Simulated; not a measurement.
## Electronic structure of C$_{3}$H$_{6}$OS (SMILES CC(S)=CO) in real space

```json
{"atom": "C", "x (Å)": "-1.1537", "y (Å)": "-0.0876", "z (Å)": "0.9859"}
{"atom": "C", "x (Å)": "-0.0252", "y (Å)": "0.2653", "z (Å)": "0.0738"}
{"atom": "S", "x (Å)": "0.7529", "y (Å)": "1.8616", "z (Å)": "0.2385"}
{"atom": "C", "x (Å)": "0.4152", "y (Å)": "-0.5243", "z (Å)": "-0.9260"}
{"atom": "O", "x (Å)": "1.4215", "y (Å)": "-0.2593", "z (Å)": "-1.7567"}
{"atom": "H", "x (Å)": "-1.5653", "y (Å)": "-1.0771", "z (Å)": "0.7325"}
{"atom": "H", "x (Å)": "-1.9694", "y (Å)": "0.6510", "z (Å)": "0.9241"}
{"atom": "H", "x (Å)": "-0.8279", "y (Å)": "-0.1193", "z (Å)": "2.0396"}
{"atom": "H", "x (Å)": "1.5480", "y (Å)": "1.5845", "z (Å)": "1.3019"}
{"atom": "H", "x (Å)": "-0.0570", "y (Å)": "-1.4921", "z (Å)": "-1.1270"}
{"atom": "H", "x (Å)": "1.7702", "y (Å)": "0.6149", "z (Å)": "-1.4951"}
```

All numbers below come from an electronic-structure code, RKS PBE0-D4/def2-SVP.

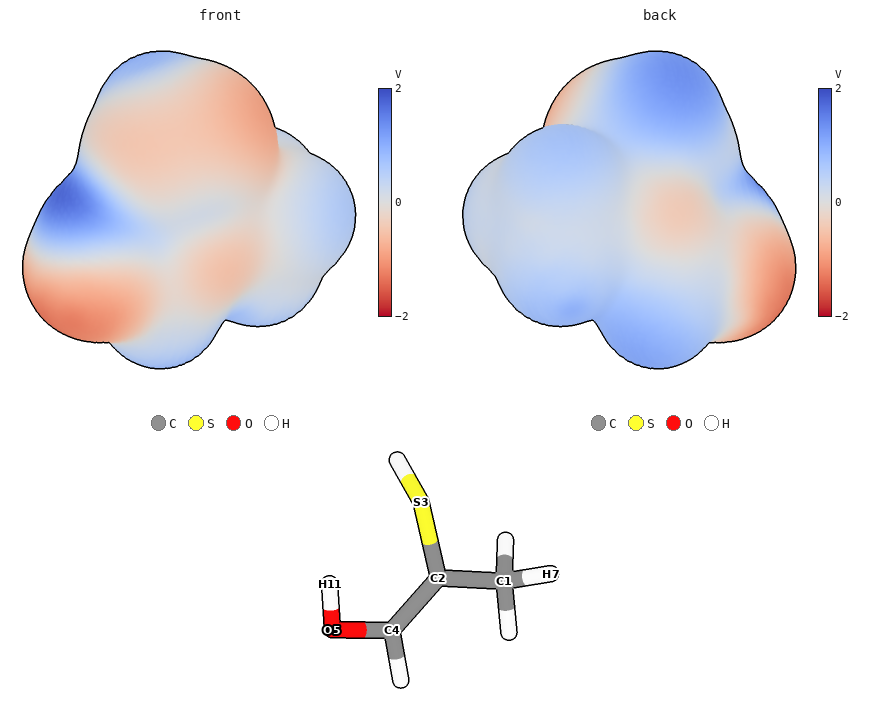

Figure 1. The electrostatic potential painted on the density surface at 0.002 e/bohr³, seen from the front and from behind; the colour scale runs from red (negative) to blue (positive). The bare structure is drawn below in the same view.

### Where is the surface potential most negative and most positive?

The most negative region (about −1.3 V) lies over O5, the most positive (about +1.6 V) over H11. O5 is a likely acceptor of a hydrogen bond.

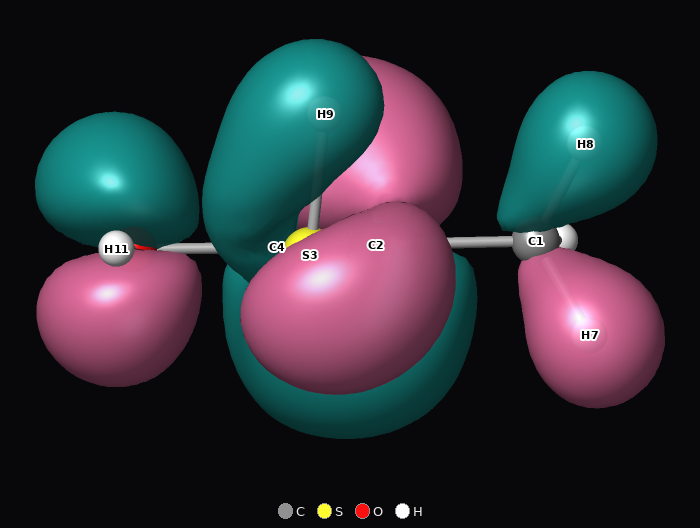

Figure 2. The HOMO at ±0.08 Å⁻³ᐟ² (teal and pink are the two phases), seen from one side.

### What is the character of this orbital?

By Hirshfeld shares it lies mainly on C2 (about 30 %), C4 (about 20 %), O5 (about 20 %) and S3 (about 10 %). Its energy is −6.43 eV.

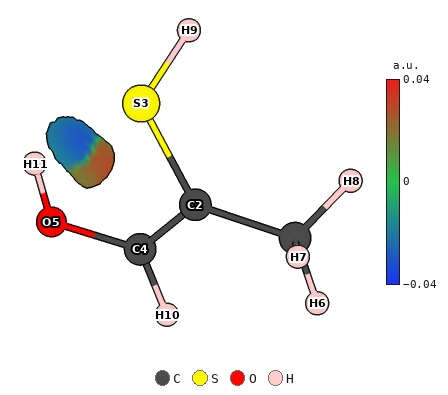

Figure 3. Non-covalent interaction (NCI) plot: the surface where the reduced density gradient is 0.5, for densities under 0.05 a.u., coloured by sign(λ₂)ρ; seen at a tilt.

### Which non-covalent interactions does the plot reveal?

H11···S3 (2.4 Å): a hydrogen bond (blue, attractive).

Cost: the PBE0-D4/def2-SVP relaxation behind this (11 atoms in its input) took 31 s of wall time on 2 threads of Intel Xeon 6975P-C (Granite Rapids), with a peak memory of 0.24 GiB. The command was `dft run input.yaml --threads 2 --pin off --max-ram 3072MiB --backend cpu --events-out ev --progress --plain --runs-dir out`. The host was shared with other jobs. The program was a development build.
